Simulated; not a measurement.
Pu⁷⁺ (Z = 94, 87 electrons); electrons: [Xe] 4f14 5d9 5f2 6s2 6p6 (high spin). The calculation used the in-house radial solver at this level: scalar-relativistic Kohn-Sham, LDA (Slater exchange, Perdew-Wang correlation), spin-polarised, spherical densities, finite nucleus.

Wanted: the radial probability densities P² of 6s up and 6p up.

6s up: outer maximum at 1.24 bohr, ⟨r⟩ = 1.30 bohr, 5 nodes, eigenvalue −139.8 eV; 6p up: outer maximum at 1.43 bohr, ⟨r⟩ = 1.52 bohr, 4 nodes, eigenvalue −106.6 eV.

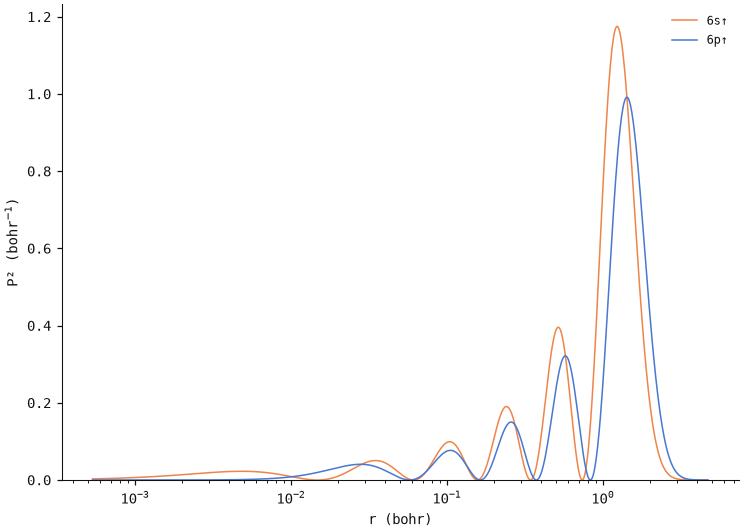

Timing: the run behind this needed 0.25 s on one thread (processor not recorded).
